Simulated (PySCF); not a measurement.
# Run report: C₇H₅NO, NMR shielding calculation

System: C₇H₅NO, SMILES C#Cc1nocc1C=C.
Method: GIAO PBE0/pcSseg-1 NMR shielding, non-relativistic, gas phase (PySCF 2.14.0).

Some settings of this run were made unusual or wrong on purpose. The geometry comes from this level: GFN2-xTB. Figures and captions count atoms from 1; the log counts them from 0 in places.

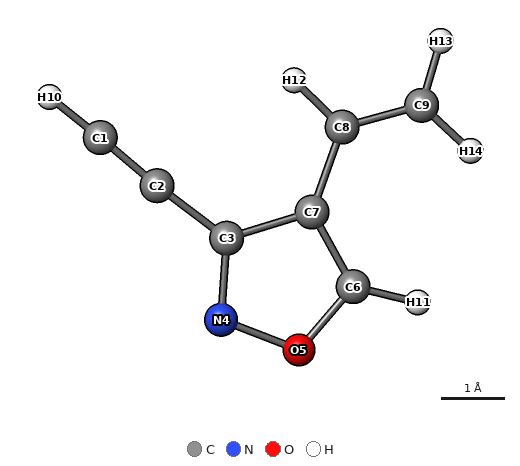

Figure 1. The input geometry (ball-and-stick view, seen on its broad side; atoms are numbered from 1 in the order of the input). Bond lengths as drawn: C–C 1.20 to 1.44 Å, C–H 1.05 to 1.08 Å, C–N 1.31 Å, C–O 1.34 Å and N–O 1.35 Å.

### Input
```
{"job": {"kind": "nmr", "xc": "PBE0", "basis": "pcSseg-1", "grid": 0, "pop": false}, "charge": 0, "multiplicity": 1}
C      3.170660     0.108758     0.541965
C      2.087067     0.586773     0.347175
C      0.788304     1.074546     0.115468
N      0.504738     2.352531     0.045882
O     -0.820365     2.457670    -0.183921
C     -1.359362     1.237972    -0.256983
C     -0.394554     0.281214    -0.075057
C     -0.469768    -1.161426    -0.062752
C     -1.583428    -1.860227    -0.242520
H      4.129150    -0.281324     0.713592
H     -2.414022     1.183861    -0.437493
H      0.475368    -1.659586     0.110198
H     -1.580401    -2.935871    -0.221194
H     -2.534065    -1.385365    -0.416526
```

The first line tells a small driver script what to run in PySCF; the rest is the geometry in Å.

Hardware: 1 CPU thread, shared host.

Command:
```bash
OMP_NUM_THREADS=1 python <driver script> task.json out
```

### The program's output
```
final grid: 12856 points
cycle   1  E = -398.9479442650  dE =  1.793e+00  |g| = 4.882e-01  |ddm| = 3.977e+00
cycle   2  E = -398.9368464735  dE =  1.110e-02  |g| = 5.361e-01  |ddm| = 9.836e-01
cycle   3  E = -398.9979740010  dE = -6.113e-02  |g| = 1.361e-01  |ddm| = 5.056e-01
cycle   4  E = -399.0011619694  dE = -3.188e-03  |g| = 7.057e-02  |ddm| = 1.492e-01
cycle   5  E = -399.0023042825  dE = -1.142e-03  |g| = 1.800e-02  |ddm| = 6.449e-02
cycle   6  E = -399.0023765495  dE = -7.227e-05  |g| = 4.944e-03  |ddm| = 1.865e-02
cycle   7  E = -399.0023818652  dE = -5.316e-06  |g| = 1.665e-03  |ddm| = 5.546e-03
cycle   8  E = -399.0023824507  dE = -5.855e-07  |g| = 5.338e-04  |ddm| = 1.767e-03
cycle   9  E = -399.0023825151  dE = -6.442e-08  |g| = 1.771e-04  |ddm| = 6.536e-04
cycle  10  E = -399.0023825217  dE = -6.593e-09  |g| = 6.024e-05  |ddm| = 2.197e-04
cycle  11  E = -399.0023825225  dE = -7.914e-10  |g| = 2.554e-05  |ddm| = 6.772e-05
converged SCF energy = -399.0023825225

GIAO shielding tensors (ppm)
atom      isotropic    diamagn.    paramagn.     s11        s22        s33       span
  0 C       89.585     259.525    -169.940     21.932     40.970    205.853    183.921
  1 C      110.544     245.732    -135.188     14.727     18.790    298.116    283.389
  2 C       36.934     249.594    -212.660    -62.481     53.864    119.419    181.899
  3 N     -171.594     319.070    -490.664   -445.291   -137.805     68.316    513.607
  4 O      -68.042     398.713    -466.755   -191.617   -178.485    165.975    357.592
  5 C       25.585     252.715    -227.131    -53.959     20.312    110.401    164.360
  6 C       55.736     258.684    -202.948     -7.675     38.330    136.553    144.228
  7 C       55.166     250.294    -195.128    -65.201     64.217    166.482    231.683
  8 C       64.145     254.735    -190.589    -49.793     76.101    166.128    215.921
  9 H       28.487      33.482      -4.995     24.270     25.032     36.159     11.889
 10 H       22.737      31.442      -8.704     20.534     21.904     25.774      5.240
 11 H       24.764      30.630      -5.866     21.714     22.887     29.692      7.978
 12 H       25.921      28.589      -2.668     23.306     24.697     29.758      6.452
 13 H       25.557      31.613      -6.056     23.129     23.695     29.847      6.718
```

### What the run reported

- outcome: converged
- total energy: −399.002383 hartree
- HOMO: −7.13 eV
- LUMO: −1.32 eV
- dipole moment: 3.12 D
- isotropic shielding, C: 25.6 to 110.5 ppm
- isotropic shielding, N: −171.6 ppm
- isotropic shielding, O: −68.0 ppm
- isotropic shielding, H: 22.7 to 28.5 ppm
- wall time: 8.7 s
- peak memory: 0.81 GiB

### What went wrong

Some settings of this run were drawn to be unusual or wrong; see grid = 0. It converged; results that depend on the unusual settings are not reference values.

Hardware: one thread of Arm Neoverse V2. The machine was shared with other jobs.
